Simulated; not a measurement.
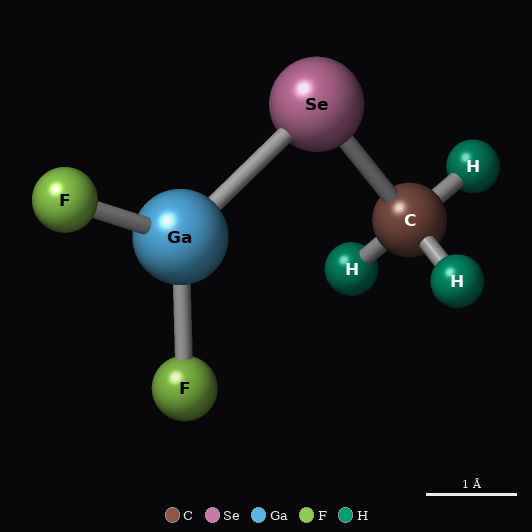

The picture shows the input geometry.

Input file:

```yaml
crystal:
  periodic: [false, false, false]
  atoms:
    - {symbol: C, position_ang: [-0.861345, -0.632894, 0.985626]}
    - {symbol: Se, position_ang: [0.751507, 0.476411, 1.157420]}
    - {symbol: Ga, position_ang: [1.102059, 0.808422, -1.072155]}
    - {symbol: F, position_ang: [0.053814, 0.088562, -2.269259]}
    - {symbol: F, position_ang: [2.395897, 1.758702, -1.742900]}
    - {symbol: H, position_ang: [-0.672827, -1.484546, 0.338555]}
    - {symbol: H, position_ang: [-1.080748, -0.976011, 1.994949]}
    - {symbol: H, position_ang: [-1.688348, -0.038648, 0.607776]}
basis:
  gaussian: {orbitals: def2-SVP}
hamiltonian: {xc: {name: BLYP}}
md: {timestep: 1 fs, n_steps: 30, ensemble: nve, temperature: 500, initial_velocities: maxwell_boltzmann, seed: 250}
```

It was started with:

```sh
dft run in.yaml --threads 4 --pin off --events-out ev --progress --plain --max-ram 10444MiB
```

Result (its end):

```
mean field -124232.18519286 eV, -4565.4485982382 hartree, gradient 1.8e-5 eV, S^2 0.000000; 1 other end points of the search recorded, 0 dependent functions left out
the calculation of the forces begins
reference -124232.18553267 eV, -4565.4486107259 hartree; 46, 46 occupied and 75, 75 virtual orbitals, 1329 factors
md step    30: t =    30.00 fs  T =   143.8 K  F+E_penalty+E_count = -124232.18519286 eV  E_kin = 0.111501 eV  conserved = -124232.07369233 eV  (32 SCF iters)
Total energy: -124232.18553267 eV, -4565.4486107259 hartree
Atom 0 at    -0.917186    -0.697895     0.996999 Å, force     0.770811    -0.953070     2.626182 eV/Å
Atom 1 at     0.759685     0.508362     1.161281 Å, force    -0.285136    -0.969816     0.541938 eV/Å
Atom 2 at     1.133996     0.736310    -1.069640 Å, force    -0.265636     0.521861    -1.620146 eV/Å
Atom 3 at    -0.030551     0.161130    -2.345596 Å, force     0.738792     0.202126     0.756488 eV/Å
Atom 4 at     2.376579     1.866871    -1.708349 Å, force    -0.366093    -0.518250     0.195039 eV/Å
Atom 5 at    -0.892355    -1.678959     0.485232 Å, force     0.671516     0.225797    -0.254745 eV/Å
Atom 6 at    -1.202529    -0.939969     2.108152 Å, force     0.302025     0.669899    -1.647477 eV/Å
Atom 7 at    -1.577264    -0.027366     0.523448 Å, force    -1.566278     0.821453    -0.597279 eV/Å
Dipole moment:    -0.293946    -0.361936     0.597561 e Å
```

The calculation finished and met its thresholds.

Timing: the calculation behind this (8 atoms in its input) needed 45 s of wall time on 4 threads of Arm Neoverse V1. The host was shared, and the program was a development build.
